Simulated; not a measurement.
```sh
dft run in.yaml --threads 4 --pin off --events-out ev --progress --plain --max-ram 9574MiB
```

```yaml
crystal:
  periodic: [false, false, false]
  atoms:
    - {symbol: Al, position_ang: [-0.553629, -0.227135, 0.174459]}
    - {symbol: Cl, position_ang: [1.865122, -0.397583, 1.492398]}
    - {symbol: C, position_ang: [0.121076, 0.582842, -1.459735]}
    - {symbol: O, position_ang: [-1.386014, 0.797003, 1.256429]}
    - {symbol: H, position_ang: [1.702453, -1.670674, 1.509242]}
    - {symbol: H, position_ang: [-0.677407, -1.807030, 0.383622]}
    - {symbol: H, position_ang: [0.945662, 0.010422, -1.893553]}
    - {symbol: H, position_ang: [0.470740, 1.604334, -1.285742]}
    - {symbol: H, position_ang: [-0.667062, 0.638566, -2.218119]}
    - {symbol: H, position_ang: [-1.820841, 0.469153, 2.041001]}
basis:
  gaussian: {orbitals: def2-TZVPP}
hamiltonian: {xc: {name: PBE-QIDH}}
```

Work out the structure from the coordinates.

The species is CH6AlClO. Judged by distances it falls into 2 fragments: CH5AlO, HCl. This geometry has C1 symmetry. Coordination: 1 Al trigonal planar; 1 C tetrahedral; 1 O bent.

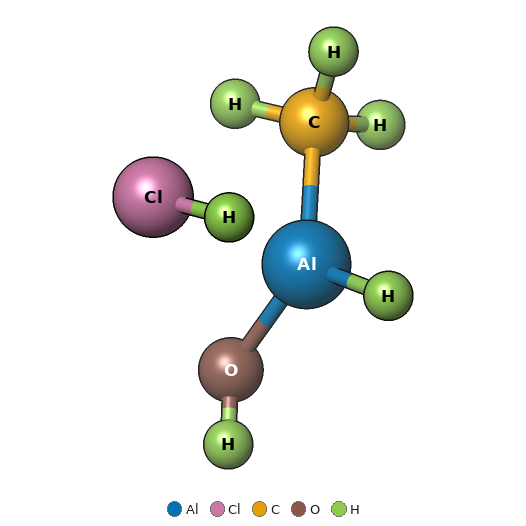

Timing: the calculation behind this (10 atoms in its input) took 4 s of wall time on 4 threads of Arm Neoverse V1. The host was shared, so the time is rough. The program was a development build.
